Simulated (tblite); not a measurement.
Single-point calculation, with input and output: C₃H₅AlFNO

The run: single-point calculation of C₃H₅AlFNO. Method and program: GFN2-xTB, R-SCC, GB solvent (tblite 0.8.0).

The geometry: force field.

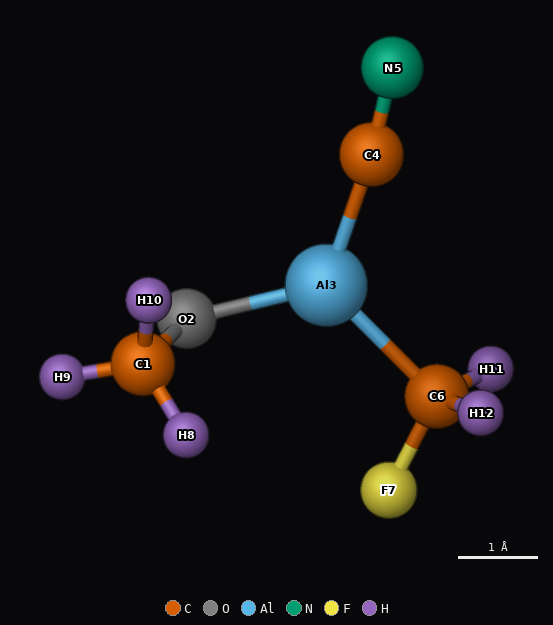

Fig. 1: The input geometry (ball-and-stick view, seen at a tilt; atoms are numbered from 1 in the order of the input). Sticks mark near contacts. Bond lengths as drawn: Al–C 1.87 to 2.03 Å, Al–O 1.85 Å, C–F 1.41 Å, C–H 1.05 to 1.17 Å, C–N 1.20 Å and C–O 1.44 Å.

Summary

```tsv
quantity	value
outcome	converged
total energy	−21.694926 hartree
basis functions	38
largest force	6.461 eV/Å
HOMO	−11.23 eV
LUMO	−7.89 eV
dipole moment	1.94 D
hardware	1 thread of Intel Xeon @ 2.50GHz (Skylake/Cascade Lake), 189 GiB of memory available, shared host
peak memory	0.11 GiB
```

Remarks

Settings chosen away from the usual ones: epsilon.

Input (run.py)
```python
import json
import numpy as np
from tblite.interface import Calculator
from tblite.interface import symbols_to_numbers

geometry = """
C     -0.505600    -2.051900     0.351900
O     -0.675100    -1.207600    -0.806800
Al    -0.348900     0.562600    -0.379400
C     -1.682500     1.737800     0.204600
N     -2.613700     2.415200     0.533100
C      1.550000     1.263700    -0.443600
F      2.422000     0.239600    -0.854600
H      0.519200    -1.960100     0.742700
H     -0.765300    -3.040900     0.099900
H     -1.292700    -1.710900     1.140300
H      1.593500     2.094300    -1.136600
H      1.876100     1.603000     0.582600
"""
lines = [l.split() for l in geometry.strip().splitlines()]
symbols = [l[0] for l in lines]
numbers = np.array(symbols_to_numbers(symbols))
positions = np.array([l[1:4] for l in lines], float) / 0.52917721

xtb = Calculator("GFN2-xTB", numbers, positions, charge=0, uhf=0)
xtb.add("gb-solvation", 2, "p16")
sp = xtb.singlepoint()

print(f"total energy: {sp.get('energy') * 27.211386:.8f} eV")
eps = np.atleast_2d(sp.get("orbital-energies")) * 27.211386
occ = np.atleast_2d(sp.get("orbital-occupations"))
filled = occ.sum(axis=0) if eps.shape[0] == 1 else occ[0]
homo = np.nonzero(filled > 0.5)[0].max()
print(f"HOMO {eps[0, homo]:.4f} eV")
if homo + 1 < eps.shape[1]:
    print(f"LUMO {eps[0, homo + 1]:.4f} eV, gap {eps[0, homo + 1] - eps[0, homo]:.4f} eV")
mu = sp.get("dipole") * 2.541746
print(f"|mu|: {np.linalg.norm(mu):.4f} D, components " + " ".join(f"{c:.4f}" for c in mu))
q = sp.get("charges")
print("Charges:", " ".join(f"{s}{i + 1}={c:+.4f}" for i, (s, c) in enumerate(zip(symbols, q))))
out = {k: np.asarray(sp.get(k)).tolist() for k in ("energy", "gradient", "charges", "dipole", "orbital-energies", "orbital-occupations")}
out.update(symbols=symbols, positions=(positions * 0.529177210903).tolist())
json.dump(out, open("results.json", "w"))
```

Command:
```bash
python run.py
```

Output
```
------------------------------------------------------------
  cycle        total energy    energy error   density error
------------------------------------------------------------
      1     -21.34774736112  -2.1539460E+01   4.4461537E-01
      2     -21.55405205617  -2.0630470E-01   3.8924072E-01
      3     -21.62081392946  -6.6761873E-02   2.5721060E-01
      4     -21.51608335068   1.0473058E-01   1.3222563E-01
      5     -21.69330849727  -1.7722515E-01   2.7413254E-02
      6     -21.69462571283  -1.3172156E-03   1.1346934E-02
      7     -21.69489961535  -2.7390252E-04   3.4453599E-03
      8     -21.69490696200  -7.3466508E-06   2.2247173E-03
      9     -21.69492453110  -1.7569100E-05   8.3508793E-04
     10     -21.69492540851  -8.7740817E-07   3.6480281E-04
     11     -21.69492556214  -1.5362687E-07   1.9489666E-04
     12     -21.69492559404  -3.1900850E-08   4.7901429E-05
     13     -21.69492560381  -9.7714405E-09   1.4808241E-05
------------------------------------------------------------

 total:                                   0.016 sec
total energy: -590.34899485 eV
HOMO -11.2347 eV
LUMO -7.8894 eV, gap 3.3453 eV
|mu|: 1.9417 D, components 1.3678 0.1411 1.3710
Charges: C1=+0.0441 O2=-0.3810 Al3=+0.4378 C4=+0.0054 N5=-0.1705 C6=+0.0012 F7=-0.2486 H8=+0.0563 H9=+0.0736 H10=+0.0301 H11=+0.0788 H12=+0.0728
```

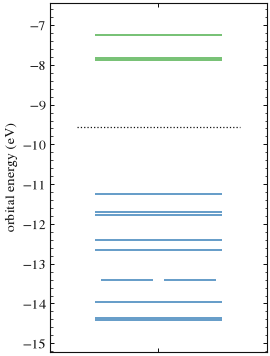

Fig. 2: Orbital energies near the frontier; the dotted line parts filled from empty levels, and levels within 0.02 eV of each other stand side by side. Highest filled −11.23 eV, lowest empty −7.89 eV, 3.34 eV apart.

Timing: the tblite run behind this (12 atoms in its input) needed 0.35 s of wall time on one thread of Intel Xeon at 2.5 GHz (Skylake/Cascade Lake). The machine was shared with other jobs, which can slow a run.
